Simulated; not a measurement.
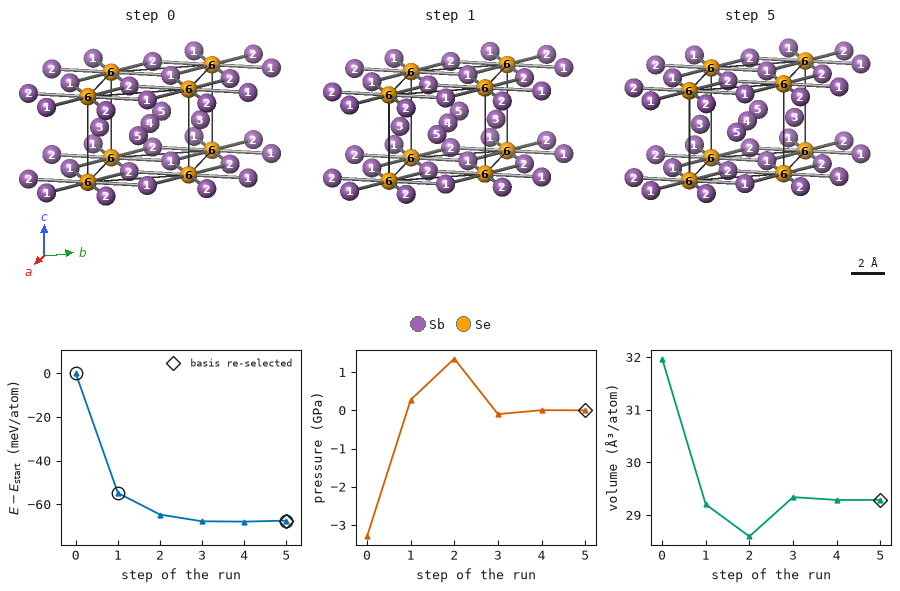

Frames of a relaxation of a crystal of Sb$_{5}$Se (a generated structure, set up in P6/mmm), marked on the history of the run. A ball-and-stick model of the cell of the calculation, seen slightly off an axis.

Level of theory: DFT PBE, scalar-relativistic, plane waves, PAW. Set-up: plane-wave cutoff 420 eV; k-point mesh 6 × 6 × 8; occupations gaussian; smearing width 0.1 eV; no spin polarisation; cell and atoms relaxed; force threshold 0.01 eV/Å; at most 80 steps.

What happens along the run?

Answer. The atoms keep their places relative to the cell (all moves are under 0.005 Å). Cell: a = b 6.425 → 6.002 Å (−6.6 %), c 5.366 → 5.632 Å (+5.0 %). Volume −8.4 %. Near-neighbour distances that change, for instance: Sb1–Se6 3.709 → 3.465 Å. The space group stays P6/mmm (No. 191). The energy falls by 67.5 meV per atom in 4 accepted moves (5 points after the start). All forces vanish by symmetry, so only the cell relaxes. The pressure goes from −3.30 to 0.00 GPa. The SCF was repeated once at an unchanged geometry on a basis and grid sized afresh for the cell, which shifted the energy by 0.4 meV per atom at most. Energy changes below include the shifts from bases selected anew. From step 0 to 1: volume −8.7 %, energy −54.8 meV per atom. From step 1 to 5: volume +0.3 %, energy −12.7 meV per atom.

Timing: the PBE cell relaxation behind this (6 atoms in its input) took 88 s on one thread of Intel Xeon Platinum 8488C (Sapphire Rapids), with a peak memory of 0.67 GiB. Launch command: `dft run input.yaml --threads 1 --pin off --max-ram 2560MiB --backend cpu --events-out ev --progress --plain --runs-dir out`. The host was shared, and the program was a development build.
